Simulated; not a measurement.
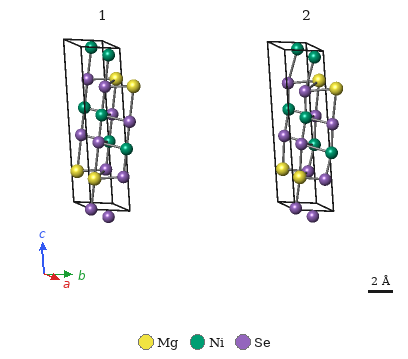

Two geometries of a crystal of Mg₂Ni₃Se₅ (a generated structure, set up in P1) (coarse preliminary run), drawn at one scale. One is the start of a relaxation, the other its converged end. The picture is a ball-and-stick view of the cell of the calculation, repeated 2 × 1 × 1 with one cell outlined, seen slightly off an axis.

These are results of an electronic-structure code, DFT PBE, scalar-relativistic, plane waves, PAW, not measurements. (plane-wave cutoff 420 eV; k-point mesh 6 × 6 × 6; occupations gaussian; smearing width 0.2 eV; no spin polarisation; cell and atoms relaxed; force threshold 0.025 eV/Å; at most 60 steps)

Q: Which one is relaxed?

A: Structure 1 is the relaxed one. A Se atom moves most relative to the cell: 0.34 Å in a general direction near [1 3 1]. By element the largest moves are Se 0.34 Å, Mg 0.26 Å, Ni 0.23 Å. The volume changes by +1.7 %, with a 3.645 → 3.633 Å (−0.3 %), b 3.629 → 3.632 Å (+0.1 %), c 13.670 → 13.889 Å (+1.6 %), α 96.7° → 97.5°, β 99.2° → 97.5°, γ 90.7° → 90.0°. Among the contacts that change: Mg–Se 2.238 → 2.627 Å, Mg–Se 2.967 → 2.627 Å, Ni–Se 3.036 → 2.738 Å, Mg–Se 2.879 → 3.141 Å. Bond angles that change, for instance: Ni–Se–Ni 163.0° → 179.7°, Mg–Se–Ni 85.9° → 102.1°, Se–Mg–Se 101.4° → 87.5°. Within 0.06 Å the space group is P1 at the start and I4mm at the end; at a tighter tolerance small leftover displacements or strains of the cell lower it. Over 4 accepted moves (5 points after the start) the energy falls by 116 meV per atom. The largest force component goes from 2.7 to 0.016 eV/Å. The pressure goes from 4.48 to −0.02 GPa. The SCF was repeated once at an unchanged geometry on a basis and grid sized afresh for the cell, which shifted the energy by less than 0.05 meV per atom at most.

Limits of the set-up: an element that often carries a moment was run without spin polarisation.

Time and hardware: the PBE cell relaxation behind this (10 atoms in its input) needed 6.9 min of wall time on 4 threads of Intel Xeon Platinum 8259CL (Skylake/Cascade Lake), with a peak memory of 1.6 GiB. Launch command: `dft run input.yaml --threads 4 --pin off --max-ram 8192MiB --backend cpu --events-out ev --progress --plain --runs-dir out`. The host was shared with other jobs. The program was a development build.
